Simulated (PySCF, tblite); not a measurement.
# Ga2H9N2O3Sc, a small molecule taken as a stand-in for a surface group (GaN 2-ring): infrared bands, NMR shifts and electronic excitations

Aim: the infrared bands, NMR shifts and electronic excitations of `[OH][Sc]([OH])[O][GaH-]1[NH2+][GaH2-][NH2+]1`.

Programs: tblite 0.8.0 and PySCF 2.14.0. All values are calculated, for the isolated system unless a continuum is named. Atoms count from 0, parts from 1.

## (1) Starting point

17 atoms, charge 0, multiplicity 1; geometry: distance geometry start.

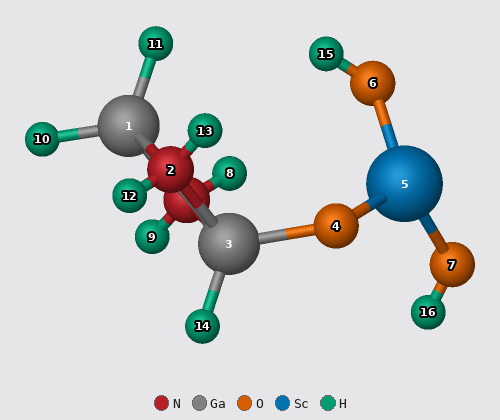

The starting geometry (nitrogen red, gallium grey, oxygen orange, scandium blue, hydrogen teal), atoms numbered.

## (2) Geometry optimisation with GFN1-xTB

Job settings and geometry (Å):

```
{"job": {"kind": "relax", "xc": "GFN1-xTB", "basis": "xTB"}, "charge": 0, "multiplicity": 1}
N     -1.578293     0.560186    -0.066311
Ga    -2.545592     0.712557    -1.753821
N     -0.972102     1.411319    -2.632983
Ga     0.018531     1.271375    -0.968402
O      1.379331    -0.020264    -1.096233
Sc     1.376964    -1.810028    -0.167698
O     -0.220519    -2.994319    -0.453089
O      2.186567    -1.844061     1.729056
H     -1.426645    -0.412456     0.195788
H     -1.927643     1.184947     0.619644
H     -3.662477     1.731074    -1.638506
H     -2.952286    -0.647551    -2.287173
H     -1.094073     2.366529    -2.905931
H     -0.644796     0.757974    -3.328013
H      0.424036     2.620288    -0.412343
H     -0.995942    -2.758523    -1.006858
H      2.159662    -1.110697     2.338038
```

Level: GFN1-xTB geometry optimisation, gas phase.

Launch:

```sh
OMP_NUM_THREADS=1 python cluster_run.py task.json out
```

One launch serves the whole session: the jobs run in the order shown.

Log:

```text
step      E/eV     max force
  0    -794.27575    1.994
  1    -794.52412    1.526
  2    -795.16195    2.017
  3    -795.40704    1.522
  4    -795.50143    0.824
  5    -795.53563    0.521
  6    -795.57002    0.529
  7    -795.61469    0.622
  8    -795.65307    0.733
  9    -795.70537    0.837
 10    -795.75011    0.685
 11    -795.77465    0.488
 12    -795.79243    0.420
 13    -795.81469    0.403
 14    -795.84494    0.641
 15    -795.89659    1.111
 16    -795.95144    1.132
 17    -795.92365    2.534
 18    -796.02656    0.687
 19    -796.04806    0.389
 20    -796.08748    1.112
 21    -796.11662    0.937
 22    -796.16662    0.598
 23    -796.19532    0.653
 24    -796.22154    0.715
 25    -796.21745    1.343
 26    -796.25869    0.281
 27    -796.27088    0.236
 28    -796.28747    0.260
 29    -796.29373    0.275
 30    -796.32055    0.286
 31    -796.33268    0.292
 32    -796.34609    0.327
 33    -796.36020    0.292
 34    -796.37737    0.257
 35    -796.39253    0.299
 36    -796.40588    0.291
 37    -796.41823    0.259
 38    -796.43401    0.384
 39    -796.45146    0.375
 40    -796.47137    0.298
 41    -796.48341    0.242
 42    -796.49178    0.287
 43    -796.49769    0.285
 44    -796.50244    0.230
 45    -796.50522    0.245
 46    -796.50878    0.138
 47    -796.51176    0.086
 48    -796.51383    0.140
 49    -796.51530    0.114
 50    -796.51721    0.135
 51    -796.51931    0.113
 52    -796.52120    0.130
 53    -796.52249    0.102
 54    -796.52364    0.086
 55    -796.52480    0.081
 56    -796.52598    0.083
 57    -796.52704    0.117
 58    -796.52802    0.070
 59    -796.52889    0.066
 60    -796.52968    0.063
 61    -796.53033    0.065
 62    -796.53089    0.063
 63    -796.53129    0.042
 64    -796.53157    0.038
 65    -796.53178    0.049
 66    -796.53198    0.037
 67    -796.53221    0.037
 68    -796.53246    0.042
 69    -796.53272    0.035
 70    -796.53295    0.035
 71    -796.53323    0.041
 72    -796.53348    0.050
 73    -796.53372    0.043
 74    -796.53397    0.042
 75    -796.53429    0.047
 76    -796.53465    0.048
 77    -796.53501    0.046
 78    -796.53533    0.036
 79    -796.53562    0.043
 80    -796.53590    0.040
 81    -796.53620    0.046
 82    -796.53658    0.052
 83    -796.53712    0.057
 84    -796.53786    0.085
 85    -796.53873    0.086
 86    -796.53949    0.062
 87    -796.54006    0.059
 88    -796.54046    0.046
 89    -796.54070    0.132
 90    -796.54102    0.044
 91    -796.54132    0.044
 92    -796.54215    0.055
 93    -796.54278    0.084
 94    -796.54436    0.129
 95    -796.54604    0.132
 96    -796.54785    0.148
 97    -796.54969    0.216
 98    -796.55169    0.216
 99    -796.55202    0.399
100    -796.55843    0.217
101    -796.56391    0.145
102    -796.57135    0.257
103    -796.57510    0.384
104    -796.58038    0.172
105    -796.58285    0.341
106    -796.58890    0.202
107    -796.59381    0.193
108    -796.59887    0.330
109    -796.60834    0.369
110    -796.61808    0.319
111    -796.62809    0.223
112    -796.63591    0.227
113    -796.64014    0.379
114    -796.64665    0.214
115    -796.65415    0.281
116    -796.66905    0.454
117    -796.69007    0.638
118    -796.70718    0.576
119    -796.71665    0.230
120    -796.72315    0.353
121    -796.73229    0.294
122    -796.74007    0.298
123    -796.74884    0.189
124    -796.75403    0.265
125    -796.76072    0.321
126    -796.76687    0.288
127    -796.77279    0.176
128    -796.77841    0.202
129    -796.78338    0.263
130    -796.78788    0.201
131    -796.79285    0.186
132    -796.79840    0.202
133    -796.80494    0.213
134    -796.81068    0.176
135    -796.81636    0.218
136    -796.82204    0.271
137    -796.82865    0.234
138    -796.83385    0.287
139    -796.83785    0.169
140    -796.84130    0.193
141    -796.84623    0.168
142    -796.84923    0.157
143    -796.85510    0.211
144    -796.86037    0.208
145    -796.86463    0.159
146    -796.86735    0.105
147    -796.86978    0.104
148    -796.87207    0.128
149    -796.87391    0.137
150    -796.87644    0.158
151    -796.87918    0.206
152    -796.88265    0.187
153    -796.88539    0.189
154    -796.88923    0.159
155    -796.89231    0.201
156    -796.89460    0.222
157    -796.89495    0.502
158    -796.89924    0.142
159    -796.90095    0.106
160    -796.90346    0.098
161    -796.90438    0.125
162    -796.90606    0.203
163    -796.90777    0.170
164    -796.91023    0.134
165    -796.91294    0.102
166    -796.91444    0.357
167    -796.91761    0.201
168    -796.92081    0.172
169    -796.92434    0.407
170    -796.92921    0.317
171    -796.93360    0.183
172    -796.94091    0.429
173    -796.94564    0.234
174    -796.94862    0.129
175    -796.95295    0.111
176    -796.95461    0.148
177    -796.95633    0.075
178    -796.95771    0.088
179    -796.96042    0.106
180    -796.96312    0.125
181    -796.96531    0.098
182    -796.96669    0.074
183    -796.96756    0.063
184    -796.96817    0.064
185    -796.96864    0.134
186    -796.96917    0.102
187    -796.96993    0.112
188    -796.97102    0.099
189    -796.97184    0.092
190    -796.97247    0.080
191    -796.97297    0.077
192    -796.97350    0.059
193    -796.97405    0.061
194    -796.97460    0.051
195    -796.97497    0.101
196    -796.97537    0.070
197    -796.97576    0.054
198    -796.97624    0.063
199    -796.97660    0.050
200    -796.97694    0.065
201    -796.97694    0.065
202    -796.97883    0.111
203    -796.97898    0.039
204    -796.97907    0.008
```

Wall time 52 s (1 thread of Intel Xeon at 2.50GHz, shared host).

Step by step:

```csv
step,energy from step 0 (eV),largest force (eV/Å)
0,0.0000,1.9943
8,-1.3773,0.7332
16,-1.6757,1.1327
24,-1.9458,0.7145
32,-2.0703,0.3272
40,-2.1956,0.2976
48,-2.2381,0.1403
56,-2.2502,0.0833
64,-2.2558,0.0377
72,-2.2577,0.0496
80,-2.2601,0.0400
88,-2.2647,0.0459
96,-2.2721,0.1481
104,-2.3046,0.1721
112,-2.3602,0.2268
120,-2.4474,0.3530
128,-2.5027,0.2027
136,-2.5463,0.2709
144,-2.5846,0.2081
152,-2.6069,0.1870
160,-2.6277,0.0980
168,-2.6451,0.1712
176,-2.6789,0.1486
184,-2.6924,0.0642
192,-2.6977,0.0600
200,-2.7012,0.0652
204,-2.7033,0.0077
```

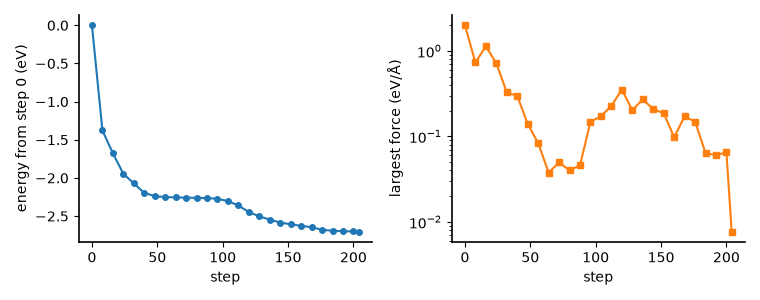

Energy and largest force along the relaxation.

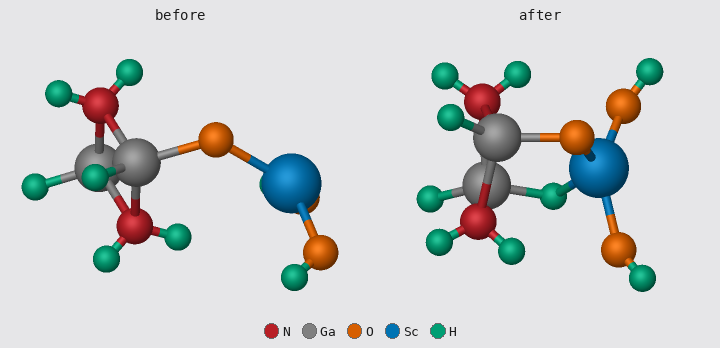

The geometry before (left) and after (right).

Close pairs (by a distance rule), those that changed most:

```csv
bond,before (Å),after (Å),change (Å)
Sc5–H11,4.958,2.072,-2.886
Ga1–Sc5,4.926,2.785,-2.141
Ga3–Sc5,3.461,2.813,-0.649
Ga1–Ga3,2.739,2.966,+0.227
Sc5–O7,2.063,1.862,-0.201
N2–Ga3,1.942,2.107,+0.165
Sc5–O6,2.009,1.862,-0.147
N0–Ga3,1.967,2.107,+0.140
```

Bonds that formed: Sc5–H11.

## (3) Infrared spectrum: GFN1-xTB

Job settings and geometry (Å):

```
{"job": {"kind": "ir", "xc": "GFN1-xTB", "basis": "xTB"}, "charge": 0, "multiplicity": 1}
N     -0.421112     1.241176     1.226815
Ga    -1.588695     0.206349    -0.072356
N     -0.351793     0.788208    -1.573479
Ga     1.121849     1.404973    -0.199152
O      2.091532    -0.046039     0.058841
Sc     0.705006    -1.342812     0.233374
O      0.472889    -2.310682    -1.340337
O      0.394856    -1.767884     2.019340
H     -0.086721     0.686737     2.010470
H     -0.762422     2.101640     1.639337
H     -3.010285     0.841351    -0.210442
H     -1.366526    -1.329059     0.182308
H     -0.666255     1.472067    -2.252091
H      0.015877     0.017766    -2.125397
H      1.644455     2.848446    -0.418836
H      0.954936    -2.805849    -2.009535
H      0.852409    -2.006389     2.831142
```

Level: GFN1-xTB harmonic vibrations, gas phase.

Log:

```text
mode    cm-1     km/mol
  1      85.3      0.01
  2      96.1      2.79
  3     109.1      6.17
  4     128.0     16.85
  5     130.6      4.83
  6     144.8     11.38
  7     163.8     28.35
  8     175.1      0.34
  9     192.9     24.02
 10     220.4     12.47
 11     254.6      0.50
 12     277.0     68.88
 13     282.0    455.64
 14     335.3     71.43
 15     376.5     79.21
 16     391.3     69.58
 17     423.9    103.19
 18     426.6    237.01
 19     434.5    289.88
 20     445.1     71.71
 21     448.3     20.46
 22     480.6     87.81
 23     507.7    350.98
 24     515.9     18.69
 25     524.7    151.37
 26     557.1    218.35
 27     598.5    667.68
 28     614.1     98.75
 29     660.6    145.96
 30     713.2     68.74
 31     740.3     48.24
 32     763.1    509.58
 33     767.8      0.85
 34     874.1    594.75
 35    1522.3      8.59
 36    1530.5    224.27
 37    1791.6    396.87
 38    1827.6    644.39
 39    1861.8    647.45
 40    3366.6      2.18
 41    3366.9      1.66
 42    3422.6     12.35
 43    3423.0      2.48
 44    3662.6     31.40
 45    3664.7     20.10
```

Wall time 5.9 s (1 thread of Intel Xeon at 2.50GHz, shared host); peak memory 0.18 GiB.

The strongest bands and the atoms that carry them:

```csv
cm⁻¹,km/mol,atoms
282,455.6,"H15 39 %, H16 37 %, O6 10 %"
598,667.7,"H14 28 %, H10 23 %"
763,509.6,"H8 36 %, H13 35 %"
874,594.8,H11 83 %
1828,644.4,H10 96 %
1862,647.5,H14 97 %
```

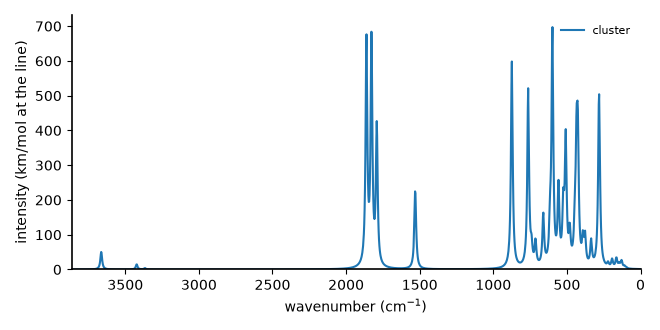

Infrared spectrum, unscaled, lines 14 cm⁻¹ wide.

[end of part 1 of 2]
